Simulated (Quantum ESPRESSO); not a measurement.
# Band gap under strain: Hf₂CO₂ MXene monolayer

Runs of a Hf₂CO₂ MXene monolayer, by PBE in Quantum ESPRESSO; each point is a run of its own. Spin–orbit coupling is left out.

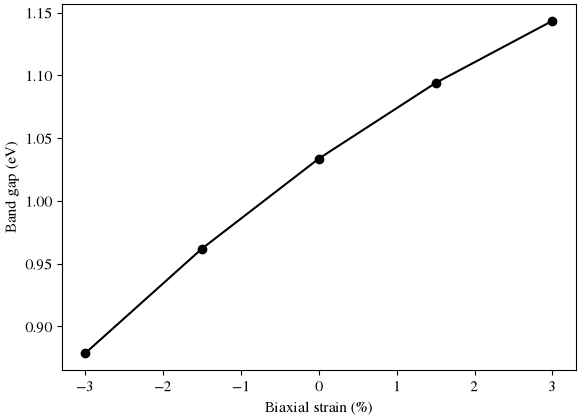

The gap is 1.03 eV in the starting cell, from which the strain counts, 0.88 eV at −3 % and 1.14 eV at +3 %. The gaps are taken between the mesh's k-points, so a finer mesh can make them a little smaller.

| Biaxial strain (%) | Band gap (eV) |
| --- | --- |
| −3 | 0.878 |
| −1.5 | 0.962 |
| 0 | 1.03 |
| 1.5 | 1.09 |
| 3 | 1.14 |

Values given without a source come from calculations.

Cost of the run (Quantum ESPRESSO, whole script of 5 runs, PBE, Hf2CO2, k-mesh 12×12×1, cutoff 40 Ry): 6.4 min of wall time on 2 MPI ranks of Arm Neoverse V2, shared host.

[This study's Quantum ESPRESSO runs used version 7.5.]
